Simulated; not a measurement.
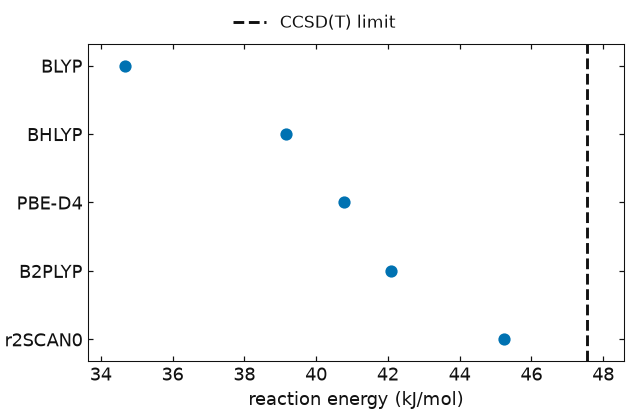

Electronic reaction energy of C₄H₁₀ (CC(C)C) + SiNH₂F₃ (N[Si](F)(F)F) → CH₄F₃NSi (CN[Si](F)(F)F) + C₃H₈ (CCC) (SMILES in brackets) at several levels (functionals in def2-TZVPP unless a basis is named), isolated molecules at PBE0-D4 triple-zeta geometries, minima by their frequencies, no zero-point or thermal terms. The line is frozen-core CCSD(T) at the basis limit (MP2 extrapolated from triple and quadruple zeta, plus CCSD(T) less MP2 in a smaller set). B2PLYP holds a correlation term that converges slowly with the basis, so part of the distance to the limit is basis error. No dispersion term is added to BLYP, BHLYP, B2PLYP and r2SCAN0.

> What do zero-point energy and temperature add?

Zero-point change 2.4 kJ/mol; at 298.15 K and 1 bar the CCSD(T) limit plus thermal terms gives an enthalpy of reaction of 50.3 and a free energy of 47.0 kJ/mol (harmonic PBE0-D4 modes, ideal gas).

> Give the values.

```csv
level,kJ/mol,less CCSD(T) limit
BLYP,34.7,−12.9
BHLYP,39.2,−8.4
PBE-D4,40.8,−6.8
B2PLYP,42.1,−5.5
r2SCAN0,45.2,−2.3
CCSD(T) limit,47.6,0.0
```
